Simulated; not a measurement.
**ZrNH₆ClO₃: geometry relaxation**

The run: geometry relaxation of ZrNH₆ClO₃. Method and program: RKS PBE-D4/def2-SVP.

The input holds or restrains some coordinates. It belongs to a series of runs on one base structure; here: pulled along the bonds that form and break, towards end A. Figures and captions count atoms from 1; the log counts them from 0 in places.

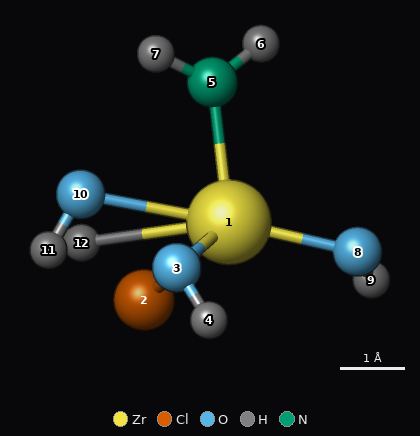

*The starting structure (ball-and-stick view, seen on its broad side; atoms are numbered from 1 in the order of the input). Sticks mark near contacts.*

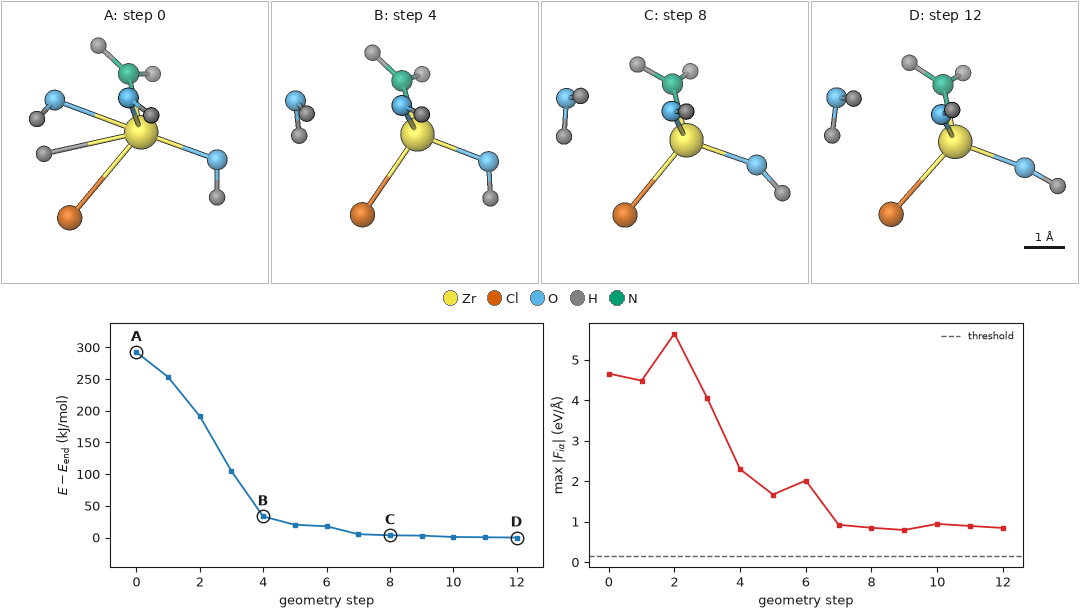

*Frames of the restrained relaxation (ball-and-stick view, seen at a tilt) above the curves, on which the letters mark them (the first geometry is step 0 here and step 1 in the log).*

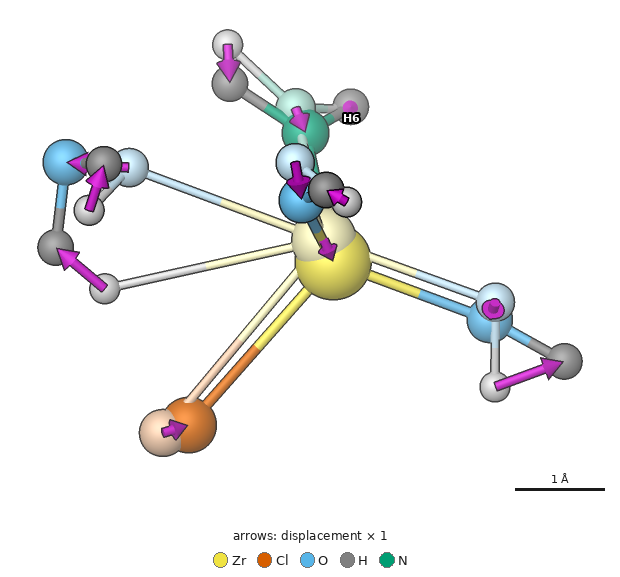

*Start (faint) and end (solid) with the displacements as pink arrows, at true length (ball-and-stick view, seen at a tilt). The two geometries are laid on each other by the best rigid fit.*

The energy falls by 292.5 kJ/mol in 12 geometry steps. Largest force component: 4.7 eV/Å at the start, 0.85 eV/Å at the end. The atom that moves furthest after the best rigid fit is H9 (0.84 Å). Largest moves by element: H 0.84 Å, O 0.72 Å, N 0.32 Å, Cl 0.32 Å, Zr 0.29 Å. Distances before and after: Zr1–O10 2.370 → 3.258 Å, Zr1–H12 2.546 → 3.156 Å, O10–H12 1.425 → 0.993 Å, Zr1–Cl2 2.870 → 2.496 Å. New bonds form: O10–H12 (1.43 → 0.99 Å). Bonds break: Zr1–O10 (2.37 → 3.26 Å). Among the angles that change: Zr1–O8–H9 109.5° → 168.6°, Zr1–O3–H4 109.5° → 149.5°, Zr1–N5–H6 120.0° → 133.0°. (Atoms are counted from 1 in the order of the input.)

The input that produced these results follows, with the program's output.

## Input file
```yaml
crystal:
  periodic: [false, false, false]
  atoms:
    - { symbol: Zr, position_ang: [0.0, 0.0, 0.0] }
    - { symbol: Cl, position_ang: [0.0, 0.0, 2.87] }
    - { symbol: O, position_ang: [1.952, 0.0, -0.6893] }
    - { symbol: H, position_ang: [2.2684, -0.9521, -0.806] }
    - { symbol: "N", position_ang: [-1.0409, 1.8034, -0.7359] }
    - { symbol: H, position_ang: [-2.061, 1.7482, -1.0186] }
    - { symbol: H, position_ang: [-0.5204, 2.7241, -0.8065] }
    - { symbol: O, position_ang: [-0.975, -1.6891, -0.6893] }
    - { symbol: H, position_ang: [-1.4296, -2.1548, 0.0831] }
    - { symbol: O, position_ang: [1.2429, 1.8744, 0.7473] }
    - { symbol: H, position_ang: [2.0199, 1.5607, 1.3113] }
    - { symbol: H, position_ang: [0.8691, 1.3107, 2.002] }
basis:
  gaussian: { orbitals: def2-SVP }
hamiltonian:
  xc: pbe
  dispersion: d4
relax:
  f_tol: 0.15
  max_steps: 25
  restrain:
    - { distance: [0, 9], at: 3.27, k: 30.0 }
    - { distance: [11, 1], at: 2.57, k: 30.0 }
    - { distance: [0, 1], at: 2.52, k: 30.0 }
    - { distance: [11, 9], at: 1.01, k: 30.0 }
```

Launch command:
```bash
dft run input.yaml --threads 4 --pin off --max-ram 5120MiB --backend cpu --events-out ev --progress --plain --runs-dir out
```

## The program's output
```
The last accepted step is kept in [file] (removed where the run ends without a failure and the disk answers)
Engine: dft, aarch64-unknown-linux-gnu
Functional definition: PBE
  parameter kappa = 0.804
  parameter beta = 0.06672455060314922
  exchange = pbe_x(kappa = kappa, mu = beta*pi^2/3)
  correlation = pbe_c(beta = beta)
1422 factors; their error is unknown
mean field evaluation 1: about -21486.1164 eV, gradient 1.2e2 eV
mean field evaluation 2: about -21014.6898 eV, gradient 3.9e2 eV
mean field evaluation 4: about -21507.3825 eV, gradient 5.3e1 eV
mean field evaluation 8: about -21513.2060 eV, gradient 2.2e0 eV
mean field evaluation 16: about -21513.1742 eV, gradient 5.7e-3 eV
mean field -21513.17418991 eV, -790.5945693262 hartree, gradient 7.2e-5 eV, S^2 0.000000; 0 other end points of the search recorded, 0 dependent functions left out
the calculation of the forces begins
reference -21513.17428361 eV, -790.5945727693 hartree; 33, 33 occupied and 102, 102 virtual orbitals, 1422 factors
relax step   1: F+E_penalty+E_count = -21513.45005757 eV  Δ(F+E_penalty+E_count) = +0.000e0 eV  max|allowed force component| = 4.661e0 eV/Å  E_restraint = 25.55651680 eV  max|allowed force component, restraints' pulls added| = 2.414e1 eV/Å  Δτ_max = 0.0000 Å  (33 SCF iters, accepted)
  distance Zr 0 - O 9 = 2.3699 Å
  distance H 11 - Cl 1 = 1.7963 Å
  distance Zr 0 - Cl 1 = 2.8700 Å
  distance H 11 - O 9 = 1.4254 Å
these checks for a lower state are left out or cut short: starts, cluster_reference, orbital_swaps, neighbouring_geometries, increment
1422 factors; their error is unknown
mean field -21513.58763385 eV, -790.6097631106 hartree, gradient 2.6e-5 eV, S^2 0.000000; 0 other end points of the search recorded, 0 dependent functions left out
[... from here on the field's lines of each further geometry are left out, up to the last ...]
relax step   2: F+E_penalty+E_count = -21513.85639506 eV  Δ(F+E_penalty+E_count) = -4.063e-1 eV  max|allowed force component| = 4.485e0 eV/Å  E_restraint = 11.00938830 eV  max|allowed force component, restraints' pulls added| = 1.581e1 eV/Å  Δτ_max = 0.1944 Å  (38 SCF iters, accepted)
relax step   3: F+E_penalty+E_count = -21514.49753628 eV  Δ(F+E_penalty+E_count) = -6.411e-1 eV  max|allowed force component| = 5.648e0 eV/Å  E_restraint = 3.19130558 eV  max|allowed force component, restraints' pulls added| = 6.701e0 eV/Å  Δτ_max = 0.1945 Å  (38 SCF iters, accepted)
relax step   4: F+E_penalty+E_count = -21515.39566851 eV  Δ(F+E_penalty+E_count) = -8.981e-1 eV  max|allowed force component| = 4.054e0 eV/Å  E_restraint = 0.60772946 eV  max|allowed force component, restraints' pulls added| = 3.829e0 eV/Å  Δτ_max = 0.1948 Å  (37 SCF iters, accepted)
relax step   5: F+E_penalty+E_count = -21516.13611959 eV  Δ(F+E_penalty+E_count) = -7.405e-1 eV  max|allowed force component| = 2.297e0 eV/Å  E_restraint = 0.02758852 eV  max|allowed force component, restraints' pulls added| = 1.643e0 eV/Å  Δτ_max = 0.1900 Å  (35 SCF iters, accepted)
relax step   6: F+E_penalty+E_count = -21516.27236934 eV  Δ(F+E_penalty+E_count) = -1.362e-1 eV  max|allowed force component| = 1.671e0 eV/Å  E_restraint = 0.01587016 eV  max|allowed force component, restraints' pulls added| = 1.186e0 eV/Å  Δτ_max = 0.1999 Å  (35 SCF iters, accepted)
relax step   7: F+E_penalty+E_count = -21516.29706876 eV  Δ(F+E_penalty+E_count) = -2.470e-2 eV  max|allowed force component| = 2.017e0 eV/Å  E_restraint = 0.01169124 eV  max|allowed force component, restraints' pulls added| = 1.925e0 eV/Å  Δτ_max = 0.1950 Å  (35 SCF iters, accepted)
relax step   8: F+E_penalty+E_count = -21516.42648400 eV  Δ(F+E_penalty+E_count) = -1.294e-1 eV  max|allowed force component| = 9.243e-1 eV/Å  E_restraint = 0.01552421 eV  max|allowed force component, restraints' pulls added| = 2.218e-1 eV/Å  Δτ_max = 0.1999 Å  (36 SCF iters, accepted)
relax step   9: F+E_penalty+E_count = -21516.44494274 eV  Δ(F+E_penalty+E_count) = -1.846e-2 eV  max|allowed force component| = 8.493e-1 eV/Å  E_restraint = 0.01782144 eV  max|allowed force component, restraints' pulls added| = 8.493e-1 eV/Å  Δτ_max = 0.1728 Å  (31 SCF iters, accepted)
relax step  10: F+E_penalty+E_count = -21516.44999672 eV  Δ(F+E_penalty+E_count) = -5.054e-3 eV  max|allowed force component| = 7.953e-1 eV/Å  E_restraint = 0.01624709 eV  max|allowed force component, restraints' pulls added| = 4.014e-1 eV/Å  Δτ_max = 0.1296 Å  (30 SCF iters, accepted)
relax step  11: F+E_penalty+E_count = -21516.47229505 eV  Δ(F+E_penalty+E_count) = -2.230e-2 eV  max|allowed force component| = 9.455e-1 eV/Å  E_restraint = 0.01512026 eV  max|allowed force component, restraints' pulls added| = 2.666e-1 eV/Å  Δτ_max = 0.2000 Å  (35 SCF iters, accepted)
relax step  12: F+E_penalty+E_count = -21516.47676181 eV  Δ(F+E_penalty+E_count) = -4.467e-3 eV  max|allowed force component| = 8.947e-1 eV/Å  E_restraint = 0.01617119 eV  max|allowed force component, restraints' pulls added| = 1.997e-1 eV/Å  Δτ_max = 0.1453 Å  (31 SCF iters, accepted)
the calculation of the forces begins
reference -21516.20396926 eV, -790.7059116633 hartree; 33, 33 occupied and 102, 102 virtual orbitals, 1422 factors
relax step  13: F+E_penalty+E_count = -21516.48161610 eV  Δ(F+E_penalty+E_count) = -4.854e-3 eV  max|allowed force component| = 8.457e-1 eV/Å  E_restraint = 0.01542472 eV  max|allowed force component, restraints' pulls added| = 3.127e-2 eV/Å  Δτ_max = 0.0787 Å  (30 SCF iters, accepted)
  distance Zr 0 - O 9 = 3.2578 Å
  distance H 11 - Cl 1 = 2.5700 Å
  distance Zr 0 - Cl 1 = 2.4957 Å
  distance H 11 - O 9 = 0.9930 Å
1422 factors; their error is unknown
mean field evaluation 128: about -21516.2038 eV, gradient 1.5e-1 eV
mean field -21516.20387633 eV, -790.7059082484 hartree, gradient 1.1e-5 eV, S^2 0.000000; 1 other end points of the search recorded, 0 dependent functions left out
the calculation of the forces begins
reference -21516.20396926 eV, -790.7059116633 hartree; 33, 33 occupied and 102, 102 virtual orbitals, 1422 factors
Total energy: -21516.48170902 eV, -790.7161184115 hartree
Atom 0 at    -0.186558    -0.174589     0.136711 Å, force     0.172454     0.344199     0.845669 eV/Å
Atom 1 at    -0.185004    -0.088718     2.630967 Å, force     0.005340    -0.020362    -0.696425 eV/Å
Atom 2 at     1.694094    -0.245212    -0.388226 Å, force    -0.013965    -0.008303     0.000854 eV/Å
Atom 3 at     2.437375    -0.739319    -0.763735 Å, force     0.009781    -0.005032    -0.005301 eV/Å
Atom 4 at    -1.026971     1.500480    -0.614997 Å, force     0.007460    -0.014388    -0.002595 eV/Å
Atom 5 at    -1.927727     1.688046    -1.066068 Å, force     0.005753    -0.001674     0.002170 eV/Å
Atom 6 at    -0.494136     2.375815    -0.512523 Å, force     0.001807    -0.001953     0.005025 eV/Å
Atom 7 at    -1.258706    -1.650621    -0.450264 Å, force     0.018547    -0.007775    -0.019504 eV/Å
Atom 8 at    -1.692887    -2.496830    -0.623962 Å, force    -0.001571     0.007233    -0.003262 eV/Å
Atom 9 at     1.550245     2.388786     1.149417 Å, force    -0.351353    -0.524396     0.312732 eV/Å
Atom 10 at     2.169515     1.722055     0.786411 Å, force    -0.007545     0.003901    -0.012994 eV/Å
Atom 11 at     1.246159     1.945607     1.984368 Å, force     0.153293     0.228552    -0.426370 eV/Å
Dipole moment:     0.025703    -0.519803    -0.674814 e Å
```

## Trajectory as extended XYZ (Å, eV, eV/Å), 9 of the 13 frames kept, from step=1 to step=13
```
12
Properties=species:S:1:pos:R:3:forces:R:3 step=1 energy=-21513.45006
Zr    0.0000    0.0000    0.0000    0.8683   2.7197  -1.2920
Cl    0.0000    0.0000    2.8700    0.3424   0.3304  -1.5863
O     1.9520    0.0000   -0.6893   -1.4188  -2.2695   0.3780
H     2.2684   -0.9521   -0.8060   -0.3098   1.1023  -0.1954
N    -1.0409    1.8034   -0.7359    0.5584  -2.2282   0.6815
H    -2.0610    1.7482   -1.0186    1.3791   0.6344   0.1008
H    -0.5204    2.7241   -0.8065   -1.0543  -1.0920   0.0191
O    -0.9750   -1.6891   -0.6893    0.2498   0.8969   2.2266
H    -1.4296   -2.1548    0.0831    0.4165   0.3080  -1.2394
O     1.2429    1.8744    0.7473   -0.4203  -1.7638   4.6611
H     2.0199    1.5607    1.3113    0.4189   0.6172  -1.9285
H     0.8691    1.3107    2.0020   -1.0303   0.7445  -1.8255
12
Properties=species:S:1:pos:R:3:forces:R:3 step=3 energy=-21514.49754
Zr   -0.1328   -0.1769    0.0508    3.0520   5.6480  -0.0553
Cl   -0.1395   -0.2203    2.7415    0.0042  -0.0872  -1.9186
O     1.8811   -0.0405   -0.6605   -2.2860  -1.2886   1.0105
H     2.2657   -0.9399   -0.8117   -0.1004   0.4427  -0.1318
N    -1.0262    1.7420   -0.7142    0.4200  -1.9941   0.7379
H    -2.0312    1.7585   -1.0164    0.9353   0.3100   0.0680
H    -0.5421    2.6836   -0.8009   -0.6892  -1.3443   0.1905
O    -0.9883   -1.7021   -0.6703   -0.7716  -1.0314   0.1290
H    -1.4346   -2.1652    0.0699   -0.2730  -0.5005  -0.2951
O     1.3686    2.1190    0.9947   -0.6131  -1.9015   2.2001
H     2.1093    1.5559    1.2875    2.1193   0.2859  -1.6287
H     0.9955    1.6115    1.7977   -1.7974   1.4612  -0.3063
12
Properties=species:S:1:pos:R:3:forces:R:3 step=4 energy=-21515.39567
Zr   -0.1512   -0.1672    0.0444    2.2742   4.0538  -0.2087
Cl   -0.1852   -0.3050    2.6203    0.0100   0.0343  -1.4737
O     1.8123   -0.0739   -0.6252   -1.6475  -0.9667   0.7866
H     2.2595   -0.9341   -0.8152   -0.1819   0.4456  -0.0328
N    -1.0187    1.6860   -0.6924    0.2828  -1.2111   0.4897
H    -2.0085    1.7559   -1.0150    0.6233   0.0300   0.0900
H    -0.5531    2.6300   -0.7894   -0.3865  -1.1909   0.2338
O    -1.0083   -1.7224   -0.6658   -0.4480  -0.4674   0.0873
H    -1.4502   -2.1895    0.0675   -0.3221  -0.5471  -0.1110
O     1.4652    2.2479    1.1043    0.6107  -1.8970   0.7275
H     2.1720    1.5555    1.2384    0.6643   0.9436  -1.2738
H     0.9915    1.7422    1.7961   -1.4795   0.7730   0.6852
12
Properties=species:S:1:pos:R:3:forces:R:3 step=5 energy=-21516.13612
Zr   -0.1525   -0.1035   -0.0470    0.8303   0.3131   1.0235
Cl   -0.2046   -0.3314    2.4449   -0.0065   0.1524  -0.7897
O     1.7360   -0.1136   -0.5750    0.2461  -0.6159  -0.1057
H     2.2246   -0.9334   -0.8223   -0.1691   0.4810   0.0842
N    -1.0219    1.5937   -0.6696   -0.5143   0.7806  -0.4061
H    -1.9882    1.7199   -1.0173    0.2371  -0.0891   0.0902
H    -0.5478    2.5162   -0.7484   -0.0664  -0.5001   0.1342
O    -1.0495   -1.7186   -0.6591   -0.2229   0.0106   0.2026
H    -1.4705   -2.2275    0.0605   -0.1290  -0.2858  -0.1973
O     1.5688    2.3495    1.2242    0.7884  -2.2975   0.2364
H     2.2310    1.5704    1.1813   -0.7312   1.5525  -0.4132
H     1.0002    1.9037    1.8959   -0.2625   0.4982   0.1407
12
Properties=species:S:1:pos:R:3:forces:R:3 step=7 energy=-21516.29707
Zr   -0.1256   -0.1471    0.0038    0.0641   0.2678   0.7831
Cl   -0.2439   -0.2219    2.4970    0.0419   0.0085  -0.7255
O     1.7684   -0.1867   -0.5073    0.1003  -0.2158  -0.0698
H     2.2874   -0.9396   -0.8519   -0.0291   0.1984   0.0639
N    -0.9950    1.5368   -0.6965   -1.1558   0.4320  -0.3746
H    -1.9888    1.7047   -1.0164    1.1083  -0.2673   0.3057
H    -0.5168    2.4531   -0.6674   -0.0048  -0.2419   0.0547
O    -1.1057   -1.7065   -0.6484   -0.3865  -0.2960   0.7097
H    -1.6555   -2.3601   -0.1467    0.4310   0.4547  -0.5638
O     1.4745    2.4006    1.2572    0.4710  -2.0169   0.7924
H     2.2398    1.8125    0.9585   -0.9434   0.8273   0.2578
H     1.1866    1.8797    2.0862    0.3032   0.8491  -1.2337
12
Properties=species:S:1:pos:R:3:forces:R:3 step=9 energy=-21516.44494
Zr   -0.1615   -0.1847    0.0813    0.2588   0.4035   0.7811
Cl   -0.1829   -0.1862    2.5764    0.0212   0.0186  -0.6949
O     1.7248   -0.2170   -0.4629    0.0560  -0.1077   0.0067
H     2.3901   -0.8449   -0.7959   -0.0977   0.1186   0.0488
N    -0.9882    1.5123   -0.6248    0.1002   0.1267   0.0342
H    -1.8815    1.7681   -1.0633    0.1806   0.0343   0.0632
H    -0.3853    2.3420   -0.4616   -0.2777  -0.1377  -0.0722
O    -1.1990   -1.6713   -0.5468   -0.5729  -0.8493   0.2034
H    -1.7340   -2.4859   -0.3918    0.4779   0.7038  -0.2287
O     1.4516    2.4229    1.1796   -0.4416  -0.3079   0.1720
H     2.1350    1.8431    0.7939    0.0977  -0.1441   0.0319
H     1.1562    1.9270    1.9839    0.1973   0.1412  -0.3455
12
Properties=species:S:1:pos:R:3:forces:R:3 step=10 energy=-21516.45000
Zr   -0.1828   -0.1849    0.0784    0.3582   0.3805   0.7953
Cl   -0.1826   -0.1643    2.5738   -0.0123  -0.0033  -0.6917
O     1.7098   -0.2093   -0.4395    0.0137  -0.1299  -0.0247
H     2.3736   -0.8343   -0.7770   -0.0580   0.0571   0.0190
N    -1.0169    1.5098   -0.6248    0.0645   0.1527   0.0393
H    -1.9012    1.7437   -1.0882    0.0592   0.0149   0.0262
H    -0.4550    2.3627   -0.4518   -0.1347  -0.1439  -0.0706
O    -1.2056   -1.6830   -0.5637   -0.2818  -0.4014   0.1794
H    -1.7252   -2.4976   -0.4150    0.2407   0.3506  -0.1621
O     1.4827    2.4014    1.1501   -0.0647  -0.6238   0.1794
H     2.2478    1.8522    0.8572   -0.3712   0.1537   0.1041
H     1.1809    1.9291    1.9686    0.1865   0.1928  -0.3934
12
Properties=species:S:1:pos:R:3:forces:R:3 step=11 energy=-21516.47229
Zr   -0.1779   -0.1670    0.0948    0.0010   0.0311   0.9455
Cl   -0.1516   -0.1234    2.5906    0.0035   0.0144  -0.7098
O     1.7064   -0.2733   -0.4140    0.0027   0.0225  -0.0558
H     2.4315   -0.8413   -0.7175   -0.0191   0.0348   0.0138
N    -1.0297    1.5295   -0.5962    0.0354  -0.0579  -0.0652
H    -1.9216    1.7332   -1.0580    0.0068   0.0113   0.0213
H    -0.4889    2.3960   -0.4645    0.0007   0.0205  -0.0039
O    -1.2589   -1.6644   -0.4538    0.1616   0.2453  -0.0117
H    -1.6770   -2.5221   -0.6075   -0.0075  -0.0084   0.0029
O     1.5123    2.4155    1.1380   -0.4133  -0.4556   0.3141
H     2.1670    1.7811    0.7873    0.0828  -0.0681  -0.0390
H     1.2139    1.9617    1.9689    0.1455   0.2098  -0.4122
12
Properties=species:S:1:pos:R:3:forces:R:3 step=13 energy=-21516.48162
Zr   -0.1866   -0.1746    0.1367    0.1725   0.3442   0.8457
Cl   -0.1850   -0.0887    2.6310    0.0053  -0.0204  -0.6964
O     1.6941   -0.2452   -0.3882   -0.0140  -0.0083   0.0009
H     2.4374   -0.7393   -0.7637    0.0098  -0.0050  -0.0053
N    -1.0270    1.5005   -0.6150    0.0075  -0.0144  -0.0026
H    -1.9277    1.6880   -1.0661    0.0058  -0.0017   0.0022
H    -0.4941    2.3758   -0.5125    0.0018  -0.0020   0.0050
O    -1.2587   -1.6506   -0.4503    0.0185  -0.0078  -0.0195
H    -1.6929   -2.4968   -0.6240   -0.0016   0.0072  -0.0033
O     1.5502    2.3888    1.1494   -0.3514  -0.5244   0.3127
H     2.1695    1.7221    0.7864   -0.0075   0.0039  -0.0130
H     1.2462    1.9456    1.9844    0.1533   0.2286  -0.4264
```

## Results in brief

```tsv
quantity	value
outcome	converged under the restraints of the input
total energy	−21516.4817 eV
mean-field energy	−21516.2040 eV
largest force (length of the vector) at the end, held atoms and coordinates included	0.929 eV/Å
hardware	4 threads of Arm Neoverse V2, 24 GiB of memory available, shared host
wall time	26 s (CPU time 98 s)
peak memory	0.2 GiB
```
